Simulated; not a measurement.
# Single-point calculation of LuScAs$_{2}$ (part 1 of 2)

The run: single-point calculation of LuScAs$_{2}$ (4 atoms in the cell). Method and program: DFT, PBE, plane waves, PAW, no spin polarisation.

The structure was built on a prototype by a generator; it need not be a known phase. The run did not end well. The geometry comes from this level: r2SCAN. It belongs to a series of runs on one base structure; here: scf.occupations = fixed.

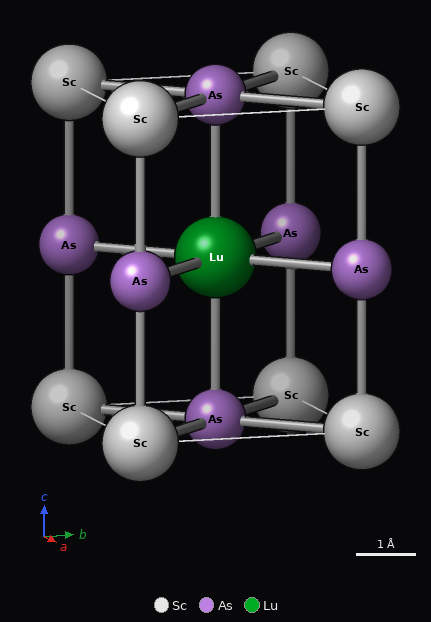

Figure 1. The structure (ball-and-stick view of the cell of the calculation, seen slightly off an axis). An atom can appear more than once, as a periodic image. Near neighbours in the periodic cell (some may lie outside the picture): Sc has 6 As at 2.79 Å; As has 4 Lu at 2.79 Å and 2 Sc at 2.79 Å; Lu has 6 As at 2.79 Å; As has 2 Lu at 2.79 Å and 4 Sc at 2.79 Å.

## Input
```yaml
crystal:
  lattice:
    - [3.946899338, 0.0, 0.0]
    - [0.0, 3.946899338, 0.0]
    - [0.0, 0.0, 5.5797534964]
  atoms:
    - { symbol: Sc, position: [0.0, 0.0, 0.0] }
    - { symbol: As, position: [0.0, 0.0, 0.5] }
    - { symbol: Lu, position: [0.5, 0.5, 0.5] }
    - { symbol: As, position: [0.5, 0.5, 0.0] }
kpoints:
  mp_grid: { grid: [4, 4, 4] }
hamiltonian:
  xc: pbe
scf:
  occupations: { method: fixed }
  n_extra_bands: 5
output:
  forces: true
  stress: true
  eigenvalues: true
```

Run as:
```bash
dft run input.yaml --threads 4 --pin off --max-ram 3686MiB --backend cpu --events-out ev --progress --plain --runs-dir out
```

## Log
```
scf.n_extra_bands = 5 over 33 filled bands (N_el = 66.0): the run solves 38 bands
Engine: dft, aarch64-unknown-linux-gnu
Pseudopotentials: kind: paw
Pseudopotential: Sc, paw, valence charge 11, recommended cutoff 420 eV (normal), Sc.paw
Pseudopotential: As, paw, valence charge 15, recommended cutoff 420 eV (normal), As.paw
Pseudopotential: Lu, paw, valence charge 25, recommended cutoff 420 eV (normal), Lu.paw
Functional definition: PBE
  parameter kappa = 0.804
  parameter beta = 0.06672455060314922
  exchange = pbe_x(kappa = kappa, mu = beta*pi^2/3)
  correlation = pbe_c(beta = beta)
Crystal: 4 atoms, lattice volume = 86.921 Å³
Basis set: ecut = 420 eV, 1715 PW (Γ), exchange–correlation on 54×54×80 points (8 copies of the dense FFT grid, shifted against one another)
Bands: 38, of which v1, the nominal top of the filled ones, is band 33 counted from 1 (32 counted from 0)
Symmetry: 16 space group operations
Space group: P4/mmm (ITA 123), of the structure as read, at distance tolerance 4.4e-5 Å
k-points: 18 of 64
Non-local potential: Sc, projectors of the file, l = 0: 3, l = 1: 2, l = 2: 3, l = 3: 1
Non-local potential: As, projectors of the file, l = 0: 2, l = 1: 2, l = 2: 3, l = 3: 1
Non-local potential: Lu, projectors of the file, l = 0: 3, l = 1: 2, l = 2: 2, l = 3: 3
PAW form: soft (Blöchl's): semilocal exchange-correlation on the pseudo side does not see the compensation charge
PAW one-centre angular grid: Sc, 590 points (default); XC on 64 Gauss nodes
PAW one-centre angular grid: As, 590 points (default); XC on 64 Gauss nodes
PAW one-centre angular grid: Lu, 590 points (default); XC on 64 Gauss nodes
Initial density: superposition of atomic densities (neutral atoms: chi_scale 0, normalization atom), corrected by the library's trained network
Initial wavefunctions: pseudopotential atomic-orbital guess
Functional: x = pbe(κ = 0.804, μ = 0.2195149727645171), c = pbe(β = 0.06672455060314922)
SCF iter   1: F=—  HF=-26585.986215 eV  |F-HF|=—  |Δ(HF+E_count)|=         —  Δρ=1.59e-3  dr2=4.19e-3  ethr=1.77e-3  ⟨swp⟩=4.9  Hψ=2360  notcnv=0  defer=46
preconditioner: auto → Resta (q_TF=auto, 2.606 Å⁻¹)  ε∞=11.7  [insulator: Δε(μ)=0.002 eV  Ē_g=6.656 eV  n_scr=28 (ndim 8)  ℏωp=21.8 eV  f_vac=0.000  ε∞_Penn≈11.7]
SCF iter   2: F=—  HF=-26585.983834 eV  |F-HF|=—  |Δ(HF+E_count)|=   2.38e-3  Δρ=9.27e-4  dr2=1.44e-3  ethr=6.35e-6  ⟨swp⟩=3.1  Hψ=1601  notcnv=0  defer=54
SCF iter   3: F=—  HF=-26585.983657 eV  |F-HF|=—  |Δ(HF+E_count)|=   1.77e-4  Δρ=7.62e-4  dr2=6.23e-4  ethr=2.18e-6  ⟨swp⟩=2.0  Hψ=964  notcnv=0  defer=53
SCF iter   4: F=—  HF=-26585.983567 eV  |F-HF|=—  |Δ(HF+E_count)|=   8.97e-5  Δρ=3.39e-4  dr2=1.04e-4  ethr=9.44e-7  ⟨swp⟩=2.1  Hψ=918  notcnv=0  defer=50
SCF iter   5: F=—  HF=-26585.983566 eV  |F-HF|=—  |Δ(HF+E_count)|=   1.37e-6  Δρ=2.57e-4  dr2=5.77e-5  ethr=1.57e-7  ⟨swp⟩=2.0  Hψ=1074  notcnv=0  defer=29
SCF iter   6: F=—  HF=-26585.983580 eV  |F-HF|=—  |Δ(HF+E_count)|=   1.42e-5  Δρ=6.96e-4  dr2=4.41e-4  ethr=8.75e-8  ⟨swp⟩=2.0  Hψ=1216  notcnv=0  defer=20
SCF iter   7: F=—  HF=-26585.983528 eV  |F-HF|=—  |Δ(HF+E_count)|=   5.22e-5  Δρ=2.33e-4  dr2=4.95e-5  ethr=8.75e-8  ⟨swp⟩=2.3  Hψ=1073  notcnv=0  defer=20
SCF iter   8: F=—  HF=-26585.983532 eV  |F-HF|=—  |Δ(HF+E_count)|=   4.68e-6  Δρ=5.97e-4  dr2=3.27e-4  ethr=7.51e-8  ⟨swp⟩=2.0  Hψ=789  notcnv=0  defer=20  recentre
SCF iter   9: F=—  HF=-26585.983532 eV  |F-HF|=—  |Δ(HF+E_count)|=   5.81e-8  Δρ=2.64e-4  dr2=6.27e-5  ethr=7.51e-8  ⟨swp⟩=1.3  Hψ=672  notcnv=0  defer=20
SCF iter  10: F=—  HF=-26585.983532 eV  |F-HF|=—  |Δ(HF+E_count)|=   3.14e-8  Δρ=2.61e-4  dr2=6.22e-5  ethr=7.51e-8  ⟨swp⟩=1.2  Hψ=684  notcnv=0  defer=20
SCF iter  11: F=—  HF=-26585.983528 eV  |F-HF|=—  |Δ(HF+E_count)|=   3.88e-6  Δρ=2.41e-4  dr2=5.29e-5  ethr=7.51e-8  ⟨swp⟩=1.4  Hψ=695  notcnv=0  defer=20
SCF iter  12: F=—  HF=-26585.983526 eV  |F-HF|=—  |Δ(HF+E_count)|=   2.60e-6  Δρ=2.24e-4  dr2=4.61e-5  ethr=7.51e-8  ⟨swp⟩=1.6  Hψ=727  notcnv=0  defer=20
SCF iter  13: F=—  HF=-26585.983526 eV  |F-HF|=—  |Δ(HF+E_count)|=   2.92e-7  Δρ=5.82e-4  dr2=3.11e-4  ethr=6.99e-8  ⟨swp⟩=1.6  Hψ=715  notcnv=0  defer=20  recentre
SCF iter  14: F=—  HF=-26585.983526 eV  |F-HF|=—  |Δ(HF+E_count)|=   1.44e-7  Δρ=2.26e-4  dr2=4.71e-5  ethr=6.99e-8  ⟨swp⟩=1.7  Hψ=737  notcnv=0  defer=20
SCF iter  15: F=—  HF=-26585.983525 eV  |F-HF|=—  |Δ(HF+E_count)|=   1.21e-6  Δρ=2.20e-4  dr2=4.44e-5  ethr=6.99e-8  ⟨swp⟩=1.4  Hψ=695  notcnv=0  defer=20
SCF iter  16: F=—  HF=-26585.983525 eV  |F-HF|=—  |Δ(HF+E_count)|=   3.32e-8  Δρ=2.19e-4  dr2=4.40e-5  ethr=6.72e-8  ⟨swp⟩=1.6  Hψ=704  notcnv=0  defer=20
SCF iter  17: F=—  HF=-26585.983525 eV  |F-HF|=—  |Δ(HF+E_count)|=   1.95e-8  Δρ=5.79e-4  dr2=3.07e-4  ethr=6.67e-8  ⟨swp⟩=1.4  Hψ=689  notcnv=0  defer=20  recentre
SCF iter  18: F=—  HF=-26585.983525 eV  |F-HF|=—  |Δ(HF+E_count)|=   3.41e-8  Δρ=2.20e-4  dr2=4.44e-5  ethr=6.67e-8  ⟨swp⟩=1.5  Hψ=697  notcnv=0  defer=20
SCF iter  19: F=—  HF=-26585.983526 eV  |F-HF|=—  |Δ(HF+E_count)|=   1.64e-6  Δρ=5.84e-4  dr2=3.13e-4  ethr=6.67e-8  ⟨swp⟩=1.3  Hψ=671  notcnv=0  defer=20  recentre
SCF iter  20: F=—  HF=-26585.983526 eV  |F-HF|=—  |Δ(HF+E_count)|=   7.52e-7  Δρ=5.82e-4  dr2=3.11e-4  ethr=6.67e-8  ⟨swp⟩=1.2  Hψ=702  notcnv=0  defer=20
SCF iter  21: F=—  HF=-26585.983525 eV  |F-HF|=—  |Δ(HF+E_count)|=   2.99e-7  Δρ=2.23e-4  dr2=4.58e-5  ethr=6.67e-8  ⟨swp⟩=1.3  Hψ=683  notcnv=0  defer=20
SCF iter  22: F=—  HF=-26585.983525 eV  |F-HF|=—  |Δ(HF+E_count)|=   6.45e-7  Δρ=2.19e-4  dr2=4.40e-5  ethr=6.67e-8  ⟨swp⟩=1.4  Hψ=676  notcnv=0  defer=20
SCF iter  23: F=—  HF=-26585.983525 eV  |F-HF|=—  |Δ(HF+E_count)|=   1.86e-7  Δρ=5.80e-4  dr2=3.09e-4  ethr=6.67e-8  ⟨swp⟩=1.1  Hψ=676  notcnv=0  defer=20  recentre
SCF iter  24: F=—  HF=-26585.983525 eV  |F-HF|=—  |Δ(HF+E_count)|=   1.94e-7  Δρ=5.73e-4  dr2=3.01e-4  ethr=6.67e-8  ⟨swp⟩=1.2  Hψ=671  notcnv=0  defer=20
SCF iter  25: F=—  HF=-26585.983525 eV  |F-HF|=—  |Δ(HF+E_count)|=   2.61e-7  Δρ=2.21e-4  dr2=4.47e-5  ethr=6.67e-8  ⟨swp⟩=1.3  Hψ=671  notcnv=0  defer=20
SCF iter  26: F=—  HF=-26585.983525 eV  |F-HF|=—  |Δ(HF+E_count)|=   2.31e-7  Δρ=2.19e-4  dr2=4.39e-5  ethr=6.67e-8  ⟨swp⟩=1.4  Hψ=677  notcnv=0  defer=20
SCF iter  27: F=—  HF=-26585.983525 eV  |F-HF|=—  |Δ(HF+E_count)|=   2.44e-7  Δρ=2.18e-4  dr2=4.37e-5  ethr=6.65e-8  ⟨swp⟩=1.4  Hψ=675  notcnv=0  defer=20
SCF iter  28: F=—  HF=-26585.983525 eV  |F-HF|=—  |Δ(HF+E_count)|=   4.16e-7  Δρ=5.78e-4  dr2=3.06e-4  ethr=6.62e-8  ⟨swp⟩=1.3  Hψ=683  notcnv=0  defer=20  recentre
SCF iter  29: F=—  HF=-26585.983525 eV  |F-HF|=—  |Δ(HF+E_count)|=   7.57e-8  Δρ=5.78e-4  dr2=3.06e-4  ethr=6.62e-8  ⟨swp⟩=1.3  Hψ=692  notcnv=0  defer=20
SCF iter  30: F=—  HF=-26585.983525 eV  |F-HF|=—  |Δ(HF+E_count)|=   3.07e-7  Δρ=2.18e-4  dr2=4.36e-5  ethr=6.62e-8  ⟨swp⟩=1.6  Hψ=694  notcnv=0  defer=20
SCF iter  31: F=—  HF=-26585.983525 eV  |F-HF|=—  |Δ(HF+E_count)|=   1.72e-7  Δρ=5.68e-4  dr2=2.96e-4  ethr=6.61e-8  ⟨swp⟩=1.2  Hψ=672  notcnv=0  defer=20  recentre
SCF iter  32: F=—  HF=-26585.983525 eV  |F-HF|=—  |Δ(HF+E_count)|=   3.50e-8  Δρ=1.37e-4  dr2=1.73e-5  ethr=6.61e-8  ⟨swp⟩=1.3  Hψ=685  notcnv=0  defer=20
SCF iter  33: F=—  HF=-26585.983525 eV  |F-HF|=—  |Δ(HF+E_count)|=   6.69e-8  Δρ=2.08e-4  dr2=3.99e-5  ethr=2.62e-8  ⟨swp⟩=1.6  Hψ=758  notcnv=0  defer=20  recentre
SCF iter  34: F=—  HF=-26585.983525 eV  |F-HF|=—  |Δ(HF+E_count)|=   3.18e-8  Δρ=2.17e-4  dr2=4.34e-5  ethr=2.62e-8  ⟨swp⟩=1.2  Hψ=699  notcnv=0  defer=20
SCF iter  35: F=—  HF=-26585.983526 eV  |F-HF|=—  |Δ(HF+E_count)|=   1.23e-6  Δρ=5.83e-4  dr2=3.11e-4  ethr=2.62e-8  ⟨swp⟩=1.2  Hψ=682  notcnv=0  defer=20  recentre
SCF iter  36: F=—  HF=-26585.983526 eV  |F-HF|=—  |Δ(HF+E_count)|=   2.85e-7  Δρ=5.83e-4  dr2=3.12e-4  ethr=2.62e-8  ⟨swp⟩=1.2  Hψ=671  notcnv=0  defer=20
SCF iter  37: F=—  HF=-26585.983525 eV  |F-HF|=—  |Δ(HF+E_count)|=   6.23e-7  Δρ=2.23e-4  dr2=4.58e-5  ethr=2.62e-8  ⟨swp⟩=1.2  Hψ=675  notcnv=0  defer=20
SCF iter  38: F=—  HF=-26585.983525 eV  |F-HF|=—  |Δ(HF+E_count)|=   9.72e-7  Δρ=5.58e-4  dr2=2.86e-4  ethr=2.62e-8  ⟨swp⟩=1.1  Hψ=668  notcnv=0  defer=20  recentre
SCF iter  39: F=—  HF=-26585.983525 eV  |F-HF|=—  |Δ(HF+E_count)|=   4.09e-7  Δρ=5.80e-4  dr2=3.09e-4  ethr=2.62e-8  ⟨swp⟩=1.2  Hψ=686  notcnv=0  defer=20
SCF iter  40: F=—  HF=-26585.983525 eV  |F-HF|=—  |Δ(HF+E_count)|=   4.90e-7  Δρ=2.23e-4  dr2=4.55e-5  ethr=2.62e-8  ⟨swp⟩=1.2  Hψ=669  notcnv=0  defer=20
SCF iter  41: F=—  HF=-26585.983525 eV  |F-HF|=—  |Δ(HF+E_count)|=   6.17e-7  Δρ=5.75e-4  dr2=3.04e-4  ethr=2.62e-8  ⟨swp⟩=1.2  Hψ=669  notcnv=0  defer=20  recentre
SCF iter  42: F=—  HF=-26585.983525 eV  |F-HF|=—  |Δ(HF+E_count)|=   2.97e-7  Δρ=5.81e-4  dr2=3.10e-4  ethr=2.62e-8  ⟨swp⟩=1.3  Hψ=693  notcnv=0  defer=20
SCF iter  43: F=—  HF=-26585.983528 eV  |F-HF|=—  |Δ(HF+E_count)|=   2.50e-6  Δρ=2.35e-4  dr2=5.08e-5  ethr=2.62e-8  ⟨swp⟩=1.1  Hψ=668  notcnv=0  defer=20
SCF iter  44: F=—  HF=-26585.983525 eV  |F-HF|=—  |Δ(HF+E_count)|=   2.44e-6  Δρ=2.22e-4  dr2=4.52e-5  ethr=2.62e-8  ⟨swp⟩=1.1  Hψ=679  notcnv=0  defer=20
SCF iter  45: F=—  HF=-26585.983525 eV  |F-HF|=—  |Δ(HF+E_count)|=   3.07e-7  Δρ=5.80e-4  dr2=3.09e-4  ethr=2.62e-8  ⟨swp⟩=1.2  Hψ=678  notcnv=0  defer=20  recentre
SCF iter  46: F=—  HF=-26585.983526 eV  |F-HF|=—  |Δ(HF+E_count)|=   3.18e-7  Δρ=5.82e-4  dr2=3.10e-4  ethr=2.62e-8  ⟨swp⟩=1.2  Hψ=686  notcnv=0  defer=20
SCF iter  47: F=—  HF=-26585.983526 eV  |F-HF|=—  |Δ(HF+E_count)|=   7.23e-7  Δρ=2.29e-4  dr2=4.82e-5  ethr=2.62e-8  ⟨swp⟩=1.0  Hψ=666  notcnv=0  defer=20
SCF iter  48: F=—  HF=-26585.983525 eV  |F-HF|=—  |Δ(HF+E_count)|=   1.58e-6  Δρ=2.20e-4  dr2=4.45e-5  ethr=2.62e-8  ⟨swp⟩=1.3  Hψ=675  notcnv=0  defer=20
SCF iter  49: F=—  HF=-26585.983526 eV  |F-HF|=—  |Δ(HF+E_count)|=   7.27e-7  Δρ=5.82e-4  dr2=3.10e-4  ethr=2.62e-8  ⟨swp⟩=1.1  Hψ=668  notcnv=0  defer=20  recentre
SCF iter  50: F=—  HF=-26585.983525 eV  |F-HF|=—  |Δ(HF+E_count)|=   9.19e-7  Δρ=2.18e-4  dr2=4.36e-5  ethr=2.62e-8  ⟨swp⟩=1.2  Hψ=703  notcnv=0  defer=20
SCF iter  51: F=—  HF=-26585.983528 eV  |F-HF|=—  |Δ(HF+E_count)|=   3.42e-6  Δρ=5.87e-4  dr2=3.17e-4  ethr=2.62e-8  ⟨swp⟩=1.1  Hψ=668  notcnv=0  defer=20  recentre
SCF iter  52: F=—  HF=-26585.983527 eV  |F-HF|=—  |Δ(HF+E_count)|=   1.20e-6  Δρ=5.85e-4  dr2=3.14e-4  ethr=2.62e-8  ⟨swp⟩=1.1  Hψ=679  notcnv=0  defer=20
SCF iter  53: F=—  HF=-26585.983528 eV  |F-HF|=—  |Δ(HF+E_count)|=   8.83e-7  Δρ=2.36e-4  dr2=5.11e-5  ethr=2.62e-8  ⟨swp⟩=1.1  Hψ=676  notcnv=0  defer=20
SCF iter  54: F=—  HF=-26585.983525 eV  |F-HF|=—  |Δ(HF+E_count)|=   2.67e-6  Δρ=2.22e-4  dr2=4.53e-5  ethr=2.62e-8  ⟨swp⟩=1.1  Hψ=668  notcnv=0  defer=20
SCF iter  55: F=—  HF=-26585.983526 eV  |F-HF|=—  |Δ(HF+E_count)|=   6.90e-7  Δρ=5.82e-4  dr2=3.11e-4  ethr=2.62e-8  ⟨swp⟩=1.2  Hψ=678  notcnv=0  defer=20  recentre
SCF iter  56: F=—  HF=-26585.983525 eV  |F-HF|=—  |Δ(HF+E_count)|=   6.35e-7  Δρ=5.81e-4  dr2=3.10e-4  ethr=2.62e-8  ⟨swp⟩=1.1  Hψ=668  notcnv=0  defer=20
SCF iter  57: F=—  HF=-26585.983527 eV  |F-HF|=—  |Δ(HF+E_count)|=   1.63e-6  Δρ=2.31e-4  dr2=4.90e-5  ethr=2.62e-8  ⟨swp⟩=1.1  Hψ=682  notcnv=0  defer=20
SCF iter  58: F=—  HF=-26585.983525 eV  |F-HF|=—  |Δ(HF+E_count)|=   1.67e-6  Δρ=2.22e-4  dr2=4.51e-5  ethr=2.62e-8  ⟨swp⟩=1.1  Hψ=672  notcnv=0  defer=20
SCF iter  59: F=—  HF=-26585.983527 eV  |F-HF|=—  |Δ(HF+E_count)|=   1.59e-6  Δρ=5.84e-4  dr2=3.13e-4  ethr=2.62e-8  ⟨swp⟩=1.1  Hψ=667  notcnv=0  defer=20  recentre
SCF iter  60: F=—  HF=-26585.983525 eV  |F-HF|=—  |Δ(HF+E_count)|=   2.00e-6  Δρ=2.19e-4  dr2=4.41e-5  ethr=2.62e-8  ⟨swp⟩=1.1  Hψ=667  notcnv=0  defer=20
```

Time and hardware: the run behind this (4 atoms in its input) lasted 7.9 s of wall time on 4 threads of Arm Neoverse V1, with a peak memory of 0.42 GiB. The host was shared, and the program was a development build.
